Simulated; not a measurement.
Single-point calculation of LaS

The run: single-point calculation of LaS (Fm-3m, 32 atoms in the cell). Method and program: DFT PBE, scalar-relativistic, plane waves, PAW, no spin polarisation.

The structure was built on a prototype by a generator; it need not be a known phase. It belongs to a series of runs on one base structure; here: the perfect crystal in a cell of 32 atoms.

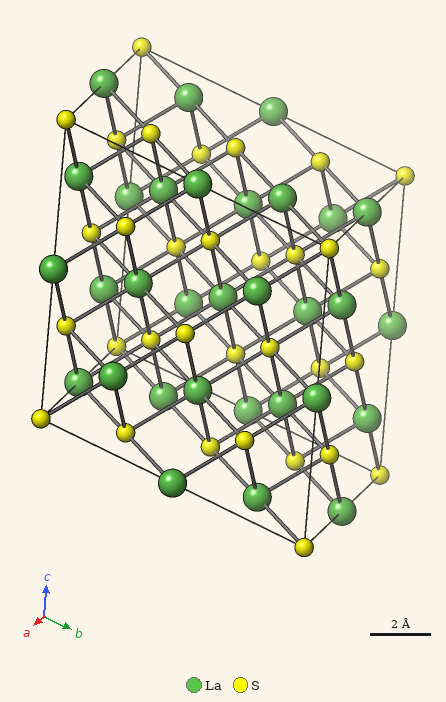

**Figure 1.** The input geometry (ball-and-stick view of the cell of the calculation, seen slightly off an axis). An atom can appear more than once, as a periodic image. Near neighbours in the periodic cell (some may lie outside the picture): La has 6 S at 2.94 Å; S has 6 La at 2.94 Å.

The input
```yaml
crystal:
  lattice:
    - [-5.8828500485, -5.8828500485, 5.8828500485]
    - [5.8828500485, -5.8828500485, -5.8828500485]
    - [5.8828500485, 5.8828500485, 5.8828500485]
  atoms:
    - { symbol: La, position: [0.25, 0.75, 0.5] }
    - { symbol: La, position: [0.0, 0.75, 0.75] }
    - { symbol: La, position: [0.5, 0.5, 0.5] }
    - { symbol: La, position: [0.25, 0.5, 0.75] }
    - { symbol: La, position: [0.0, 0.5, 0.0] }
    - { symbol: La, position: [0.75, 0.75, 0.0] }
    - { symbol: La, position: [0.5, 0.75, 0.25] }
    - { symbol: La, position: [0.0, 0.0, 0.5] }
    - { symbol: La, position: [0.75, 0.25, 0.5] }
    - { symbol: La, position: [0.5, 0.25, 0.75] }
    - { symbol: La, position: [0.25, 0.25, 0.0] }
    - { symbol: La, position: [0.0, 0.25, 0.25] }
    - { symbol: La, position: [0.75, 0.5, 0.25] }
    - { symbol: La, position: [0.75, 0.0, 0.75] }
    - { symbol: La, position: [0.5, 0.0, 0.0] }
    - { symbol: La, position: [0.25, 0.0, 0.25] }
    - { symbol: S, position: [0.25, 0.0, 0.75] }
    - { symbol: S, position: [0.0, 0.0, 0.0] }
    - { symbol: S, position: [0.5, 0.75, 0.75] }
    - { symbol: S, position: [0.25, 0.75, 0.0] }
    - { symbol: S, position: [0.0, 0.75, 0.25] }
    - { symbol: S, position: [0.75, 0.0, 0.25] }
    - { symbol: S, position: [0.5, 0.0, 0.5] }
    - { symbol: S, position: [0.0, 0.25, 0.75] }
    - { symbol: S, position: [0.75, 0.5, 0.75] }
    - { symbol: S, position: [0.5, 0.5, 0.0] }
    - { symbol: S, position: [0.25, 0.5, 0.25] }
    - { symbol: S, position: [0.0, 0.5, 0.5] }
    - { symbol: S, position: [0.75, 0.75, 0.5] }
    - { symbol: S, position: [0.75, 0.25, 0.0] }
    - { symbol: S, position: [0.5, 0.25, 0.25] }
    - { symbol: S, position: [0.25, 0.25, 0.5] }
basis:
  ecutwfc: 420
  xc_grid: 2
kpoints:
  mp_grid: { grid: [3, 3, 3], shift: [0.0, 0.0, 0.0] }
hamiltonian:
  xc: pbe
scf:
  occupations: { method: gaussian, width: 0.05 }
output:
  forces: true
  stress: true
  eigenvalues: true
```

Command:
```bash
dft run input.yaml --threads 8 --pin off --max-ram 14336MiB --backend cpu --events-out ev --progress --plain --runs-dir out
```

What the program printed
```
Engine: dft, x86_64-unknown-linux-gnu
Pseudopotentials: kind: paw
Pseudopotential: La, paw, valence charge 11, recommended cutoff 420 eV (normal), La.paw
Pseudopotential: S, paw, valence charge 6, recommended cutoff 420 eV (normal), S.paw
Functional definition: PBE
  parameter kappa = 0.804
  parameter beta = 0.06672455060314922
  exchange = pbe_x(kappa = kappa, mu = beta*pi^2/3)
  correlation = pbe_c(beta = beta)
Crystal: 32 atoms, lattice volume = 814.373 Å³
Basis set: ecut = 420 eV, 15947 PW (Γ), exchange–correlation on 144×144×144 points (8 copies of the dense FFT grid, shifted against one another)
Bands: 168, of which v1, the nominal top of the filled ones, is band 136 counted from 1 (135 counted from 0)
Symmetry: 768 space group operations
Space group: Fm-3m (ITA 225), of the structure as read, at distance tolerance 9.3e-5 Å
k-points: 4 of 27
Non-local potential: La, projectors of the file, l = 0: 3, l = 1: 2, l = 2: 2, l = 3: 3
Non-local potential: S, projectors of the file, l = 0: 2, l = 1: 2, l = 2: 2
PAW form: soft (Blöchl's): semilocal exchange-correlation on the pseudo side does not see the compensation charge
PAW one-centre angular grid: La, 590 points (default); XC on 64 Gauss nodes
PAW one-centre angular grid: S, 110 points (default); XC on 64 Gauss nodes
Initial density: superposition of atomic densities (neutral atoms: chi_scale 0, normalization atom), corrected by the library's trained network
Initial wavefunctions: pseudopotential atomic-orbital guess
Functional: x = pbe(κ = 0.804, μ = 0.2195149727645171), c = pbe(β = 0.06672455060314922)
SCF iter   1: F=—  HF=-114504.094620 eV  |F-HF|=—  |Δ(HF+E_count)|=         —  Δρ=1.30e-3  dr2=1.21e-2  ethr=1.77e-3  ⟨swp⟩=7.0  Hψ=3065  notcnv=0
preconditioner: auto → Resta (q_TF=auto, 2.273 Å⁻¹)  ε∞=4.2  [insulator: Δε(μ)=0.067 eV  Ē_g=11.354 eV  σ=0.050 eV  W_gap=0.53  n_scr=176 (ndim 8)  ℏωp=20.2 eV  f_vac=0.000  D(μ)=19.69/eV (n_scr^D=134)  ε∞_Penn≈4.2]
SCF iter   2: F=—  HF=-114504.067481 eV  |F-HF|=—  |Δ(HF+E_count)|=   2.71e-2  Δρ=6.08e-4  dr2=1.96e-3  ethr=4.44e-6  ⟨swp⟩=2.2  Hψ=1360  notcnv=0  defer=91
SCF iter   3: F=—  HF=-114504.068844 eV  |F-HF|=—  |Δ(HF+E_count)|=   1.36e-3  Δρ=1.48e-4  dr2=1.09e-4  ethr=7.20e-7  ⟨swp⟩=2.5  Hψ=1092  notcnv=0  defer=51
automatic band count: iteration 3 solves 158 bands in place of 168: the levels show a gap, and the empty bands left out lie too high to hold charge; the band table lists the bands solved (type scf.n_extra_bands for more)
SCF iter   4: F=—  HF=-114504.069037 eV  |F-HF|=—  |Δ(HF+E_count)|=   1.92e-4  Δρ=4.56e-5  dr2=1.64e-5  ethr=4.03e-8  ⟨swp⟩=2.8  Hψ=1137  notcnv=0  defer=51
SCF iter   5: F=—  HF=-114504.068510 eV  |F-HF|=—  |Δ(HF+E_count)|=   5.27e-4  Δρ=9.10e-6  dr2=5.90e-7  ethr=6.03e-9  ⟨swp⟩=2.0  Hψ=879  notcnv=0  defer=51
SCF iter   6: F=-114504.068510 eV  HF=-114504.068510 eV  |F-HF|=2.88e-8  |Δ(HF+E_count)|=   4.64e-7  Δρ=1.92e-6  dr2=2.11e-8  ethr=3.68e-11  ⟨swp⟩=20.0  Hψ=3271  notcnv=0
SCF 1 converged in 6 iterations: F = -114504.068510 eV  dr2 = 2.11e-8
  greatest PAW one-centre occupation: 0.971 electrons in one spin orbital (limit 2), on the La atom at site 15 (counted from 0), in its partial waves of l = 0
```

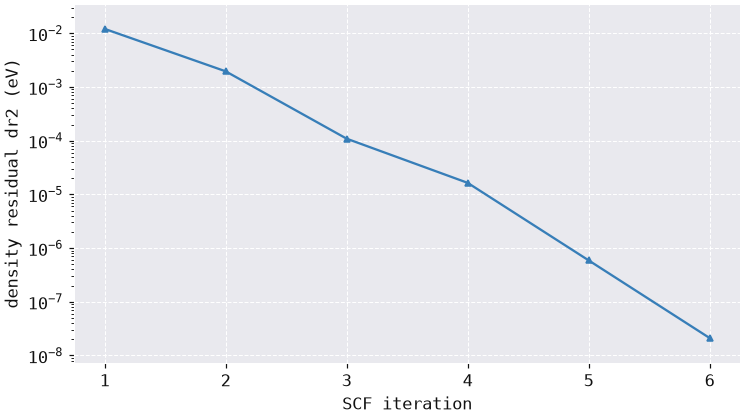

**Figure 2.** Convergence of the self-consistent field: density residual dr2 against the SCF iteration. The residual falls at every step.

```
SCF converged after 6 iterations
Free energy (F): -114504.068510 eV
Harris-Foulkes:  -114504.068510 eV  (|F-HF|=2.88e-8)
Internal energy: -114504.042678 eV  (E = F + TS)
E sigma→0 (E₀):  -114504.055594 eV
Entropy (-TS):   -0.025832 eV (-0.807 meV/atom)
Fermi energy:    11.625377 eV
--- Per-component energies (eV) ---
  E_band       = -386.526878
  E_kinetic    = 4808.861800
  E_local      = -6332.268232  (includes V_loc(G=0)·N_el)
  E_nonlocal   = 1994.970823
  E_hartree    = 2019.782657
  E_xc         = -3801.948461
  E_vxc        = -3786.249235  (∫ρ·V_xc dr)
  E_paw        = -96281.211123  (= ΣΔE_a)
  E_vpaw       = -1111.410753  (= ΣTr[D̂ρ^β])
  E_aug_tail   = 0.000023  (compensation charges beyond the density's cutoff)
  E_ewald      = -16912.230165
  E_smearing   = -0.025832  (= −TS)
  E_closure    = -0.000000  (closes the sum)
  Σ components = -114504.068510   (vs F -114504.068510, Δ=0.00e0)
--- Forces (eV/Å), atoms counted from 1 ---
  atom   1  La    -0.00000000     0.00000000    -0.00000000
  atom   2  La    -0.00000000    -0.00000000     0.00000000
  atom   3  La     0.00000000     0.00000000    -0.00000000
  atom   4  La     0.00000000     0.00000000    -0.00000000
  atom   5  La    -0.00000000     0.00000000     0.00000000
  atom   6  La    -0.00000000    -0.00000000     0.00000000
  atom   7  La    -0.00000000    -0.00000000     0.00000000
  atom   8  La     0.00000000     0.00000000    -0.00000000
  atom   9  La    -0.00000000    -0.00000000    -0.00000000
  atom  10  La     0.00000000     0.00000000    -0.00000000
  atom  11  La     0.00000000     0.00000000     0.00000000
  atom  12  La    -0.00000000     0.00000000    -0.00000000
  atom  13  La    -0.00000000     0.00000000     0.00000000
  atom  14  La     0.00000000     0.00000000     0.00000000
  atom  15  La     0.00000000     0.00000000    -0.00000000
  atom  16  La    -0.00000000    -0.00000000    -0.00000000
  atom  17  S      0.00000000     0.00000000    -0.00000000
  atom  18  S      0.00000000     0.00000000    -0.00000000
  atom  19  S     -0.00000000     0.00000000     0.00000000
  atom  20  S     -0.00000000     0.00000000     0.00000000
  atom  21  S     -0.00000000    -0.00000000    -0.00000000
  atom  22  S      0.00000000     0.00000000    -0.00000000
  atom  23  S      0.00000000    -0.00000000    -0.00000000
  atom  24  S      0.00000000     0.00000000    -0.00000000
  atom  25  S     -0.00000000     0.00000000    -0.00000000
  atom  26  S     -0.00000000     0.00000000    -0.00000000
  atom  27  S      0.00000000     0.00000000     0.00000000
  atom  28  S     -0.00000000     0.00000000    -0.00000000
  atom  29  S      0.00000000    -0.00000000     0.00000000
  atom  30  S      0.00000000    -0.00000000     0.00000000
  atom  31  S     -0.00000000    -0.00000000     0.00000000
  atom  32  S     -0.00000000    -0.00000000     0.00000000
  max |Σ_I F_I| component: 4.76e-25 eV/Å
--- Stress (GPa, compression-positive) ---
       -0.031389      -0.000000      -0.000000
        0.000000      -0.031389      -0.000000
       -0.000000       0.000000      -0.031389
  P = ⅓ Tr σ = -0.0314 GPa (-0.314 kbar)
--- Band table (eV) ---
  k-point 0: bands = ["-21.5524", "-21.4816", "-21.4816", "-21.4816", "-21.4816", "-21.4816", "-21.4816", "-21.4816", "-21.4816", "-21.4816", "-21.4816", "-21.4816", "-21.4816", "-21.4596", "-21.4596", "-21.4596", "-5.9307", "-5.9307", "-5.9307", "-5.9307", "-5.9307", "-5.9307", "-5.9307", "-5.9307", "-5.9307", "-5.9307", "-5.9307", "-5.9307", "-5.7259", "-5.7259", "-5.7259", "-5.3691", "-5.3691", "-5.3691", "-5.3691", "-5.3691", "-5.3691", "-5.3691", "-5.3691", "-5.3691", "-5.3691", "-5.3691", "-5.3691", "-5.3286", "-5.3286", "-5.3286", "-5.3286", "-5.3286", "-5.3286", "-5.1244", "-5.1244", "-5.1244", "-5.1244", "-5.1244", "-5.1244", "-5.1244", "-5.1244", "-5.1244", "-5.1244", "-5.1244", "-5.1244", "-5.0680", "-5.0680", "-5.0680", "-2.3346", "-2.2145", "-2.2145", "-2.2145", "-1.2699", "-1.2699", "-1.2699", "-1.2699", "-1.2699", "-1.2699", "-1.2699", "-1.2699", "-1.2699", "-1.2699", "-1.2699", "-1.2699", "6.2970", "6.2970", "6.2970", "6.2970", "6.2970", "6.2970", "6.2970", "6.2970", "6.2970", "6.2970", "6.2970", "6.2970", "6.9681", "6.9681", "6.9681", "6.9681", "6.9681", "6.9681", "6.9681", "6.9681", "6.9681", "6.9681", "6.9681", "6.9681", "7.7618", "7.7618", "7.7618", "7.7618", "7.7618", "7.7618", "7.7618", "7.7618", "7.7618", "7.7618", "7.7618", "7.7618", "7.8509", "7.8509", "7.8509", "8.2289", "8.2289", "8.2289", "8.2289", "8.2289", "8.2289", "8.2900", "8.2900", "8.2900", "9.7407", "9.7407", "9.7407", "11.7701", "11.7701", "11.7701", "12.1651", "12.1651", "12.1651", "12.1651", "12.1651", "12.1651", "12.1651", "12.1651", "12.1651", "12.1651", "12.1651", "12.1651", "12.7042", "12.7042", "12.7042", "12.7042", "12.7042", "12.7042", "12.7042", "12.7042", "12.7042", "12.7042", "12.7042", "12.7042"]
  k-point 1: bands = ["-21.5402", "-21.5111", "-21.4917", "-21.4917", "-21.4917", "-21.4917", "-21.4761", "-21.4761", "-21.4714", "-21.4714", "-21.4714", "-21.4714", "-21.4651", "-21.4651", "-21.4644", "-21.4596", "-5.9930", "-5.9930", "-5.9930", "-5.9930", "-5.9455", "-5.9455", "-5.9455", "-5.9455", "-5.8572", "-5.8572", "-5.8253", "-5.7368", "-5.7368", "-5.7272", "-5.6756", "-5.5418", "-5.5170", "-5.3590", "-5.3590", "-5.3573", "-5.3573", "-5.3573", "-5.3573", "-5.3388", "-5.3388", "-5.3377", "-5.3377", "-5.3173", "-5.2937", "-5.2216", "-5.2216", "-5.2216", "-5.2216", "-5.2158", "-5.2158", "-5.2103", "-5.2097", "-5.1844", "-5.1844", "-5.1844", "-5.1844", "-5.1241", "-5.1241", "-5.1241", "-5.1241", "-5.1043", "-5.0766", "-5.0665", "-2.0304", "-1.9736", "-1.9736", "-1.9612", "-1.5069", "-1.5045", "-1.5045", "-1.4961", "-1.2903", "-1.2903", "-1.2903", "-1.2903", "-1.2888", "-1.2888", "-1.2888", "-1.2888", "6.3614", "6.3614", "6.3614", "6.3614", "6.3939", "6.3939", "6.3939", "6.3939", "6.6774", "6.6820", "6.6820", "6.7083", "7.0886", "7.0886", "7.0886", "7.0886", "7.0916", "7.0916", "7.0916", "7.0916", "7.2071", "7.2434", "7.2434", "7.2515", "7.4789", "7.4789", "7.4860", "7.4860", "7.4860", "7.4860", "7.5516", "7.5516", "7.5516", "7.5516", "7.6116", "7.6371", "7.7384", "7.8085", "7.8420", "7.8420", "7.8450", "7.8450", "7.8513", "7.8621", "7.9435", "8.0639", "8.0639", "8.1839", "10.2026", "10.2026", "10.4234", "11.2463", "11.2463", "11.6209", "11.6853", "11.6853", "11.6853", "11.6853", "11.6988", "11.8321", "11.9132", "12.2053", "12.2640", "12.2640", "12.2640", "12.2640", "12.2871", "12.6053", "12.6053", "12.6053", "12.6053", "12.7359", "12.8110", "12.8110", "12.8110", "12.8110", "12.8354", "12.8967"]
  k-point 2: bands = ["-21.5197", "-21.5197", "-21.5197", "-21.4989", "-21.4794", "-21.4794", "-21.4794", "-21.4755", "-21.4755", "-21.4755", "-21.4645", "-21.4645", "-21.4645", "-21.4645", "-21.4645", "-21.4645", "-6.0727", "-6.0727", "-6.0727", "-5.9993", "-5.8307", "-5.8307", "-5.8307", "-5.8244", "-5.8244", "-5.8244", "-5.8244", "-5.8244", "-5.8244", "-5.6470", "-5.6470", "-5.6470", "-5.4423", "-5.4423", "-5.4423", "-5.4423", "-5.4423", "-5.4423", "-5.2838", "-5.2838", "-5.2838", "-5.2730", "-5.2730", "-5.2730", "-5.2730", "-5.2730", "-5.2730", "-5.2462", "-5.2462", "-5.2462", "-5.2373", "-5.2373", "-5.2373", "-5.1756", "-5.1756", "-5.1756", "-5.1237", "-5.1237", "-5.1237", "-5.1091", "-5.1091", "-5.1003", "-5.1003", "-5.1003", "-1.6369", "-1.6369", "-1.6369", "-1.6333", "-1.6333", "-1.6333", "-1.6161", "-1.6161", "-1.6161", "-1.6161", "-1.6161", "-1.6161", "-1.1999", "-1.1999", "-1.1999", "-1.1939", "6.3229", "6.3229", "6.3229", "6.3272", "6.8240", "6.8240", "6.8240", "6.8640", "6.8640", "6.8640", "6.9356", "6.9356", "6.9356", "6.9356", "6.9356", "6.9356", "7.1216", "7.1216", "7.1216", "7.1238", "7.1238", "7.1516", "7.1516", "7.1516", "7.5072", "7.5072", "7.5072", "7.5072", "7.5072", "7.5072", "7.6139", "7.6139", "7.6139", "7.6147", "7.6147", "7.6147", "7.6247", "7.6247", "7.6247", "7.6247", "7.6247", "7.6247", "7.7488", "7.7488", "7.7488", "7.7682", "7.7682", "7.7682", "10.7082", "10.7082", "10.7082", "11.2665", "11.2665", "11.2665", "11.2665", "11.2665", "11.2665", "11.4539", "11.4539", "11.4539", "11.9874", "11.9874", "11.9874", "12.1078", "12.4812", "12.4812", "12.4812", "12.6153", "12.6153", "12.6153", "12.7798", "12.7798", "12.8493", "12.8493", "12.8493", "12.8493", "12.8493", "12.8493"]
  k-point 3: bands = ["-21.5289", "-21.5023", "-21.5023", "-21.5023", "-21.5023", "-21.4825", "-21.4810", "-21.4810", "-21.4810", "-21.4810", "-21.4618", "-21.4618", "-21.4618", "-21.4618", "-21.4590", "-21.4590", "-6.1703", "-6.1703", "-6.1703", "-6.1703", "-5.7447", "-5.7447", "-5.7447", "-5.7447", "-5.7160", "-5.7047", "-5.7047", "-5.7047", "-5.7047", "-5.6303", "-5.6303", "-5.5108", "-5.5108", "-5.5108", "-5.5108", "-5.4897", "-5.4897", "-5.4318", "-5.4318", "-5.4197", "-5.3343", "-5.3343", "-5.3343", "-5.3343", "-5.2645", "-5.2645", "-5.2228", "-5.2228", "-5.2228", "-5.2228", "-5.1684", "-5.1684", "-5.1684", "-5.1684", "-5.1614", "-5.1614", "-5.1614", "-5.1614", "-5.1342", "-5.1342", "-5.1230", "-5.1230", "-5.1230", "-5.1230", "-1.8746", "-1.8620", "-1.8194", "-1.8194", "-1.6191", "-1.6191", "-1.6191", "-1.6191", "-1.5890", "-1.5890", "-1.5890", "-1.5890", "-0.9840", "-0.9840", "-0.9840", "-0.9840", "5.9845", "5.9845", "5.9845", "5.9845", "6.6084", "6.6084", "6.6084", "6.6084", "6.7635", "6.7635", "6.7635", "6.7635", "6.8779", "6.8779", "6.8779", "6.8779", "6.9424", "6.9851", "7.0232", "7.0232", "7.0232", "7.0232", "7.1669", "7.1669", "7.5278", "7.5278", "7.5278", "7.5278", "7.7170", "7.7170", "7.7170", "7.7170", "7.7713", "7.7713", "7.7713", "7.7713", "7.7886", "7.7886", "7.8811", "7.8811", "8.0225", "8.0225", "8.0225", "8.0225", "8.1483", "8.1483", "8.1570", "8.1570", "10.0844", "10.7992", "10.7992", "10.7992", "10.7992", "10.9951", "10.9952", "10.9952", "12.0536", "12.0536", "12.0536", "12.0536", "12.1627", "12.1627", "12.1627", "12.1627", "12.4991", "12.4991", "12.4991", "12.4991", "12.5465", "12.5465", "12.7721", "12.7721", "12.8632", "12.9058", "12.9058", "12.9058", "12.9058", "12.9258"]
```

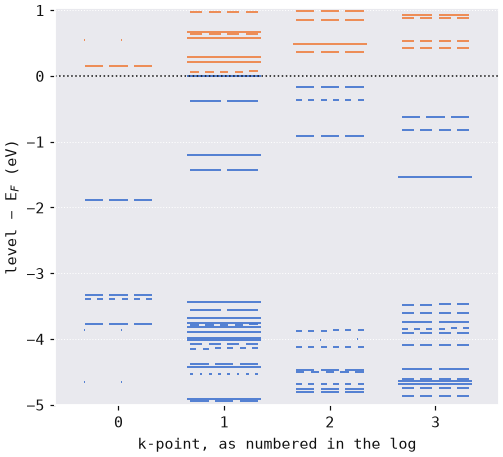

**Figure 3.** Kohn–Sham levels near the Fermi level (dotted) at the few k-points that the log prints; levels within 0.02 eV of each other stand side by side. The system is metallic on the full mesh.

Summary

```csv
quantity,value
outcome,converged
space group (tolerance 0.01 Å),Fm-3m (225)
electrons treated,272
free energy,−114504.0685 eV
Fermi energy,11.625 eV
gap on the k-point mesh,none (metallic)
pressure,−0.03 GPa
largest force (length of the vector),under 0.001 eV/Å
hardware,"8 threads of AMD EPYC (Zen 5), 32 GiB of memory available, shared host"
wall time,2.5 s (CPU time 18 s)
peak memory,3.4 GiB
```
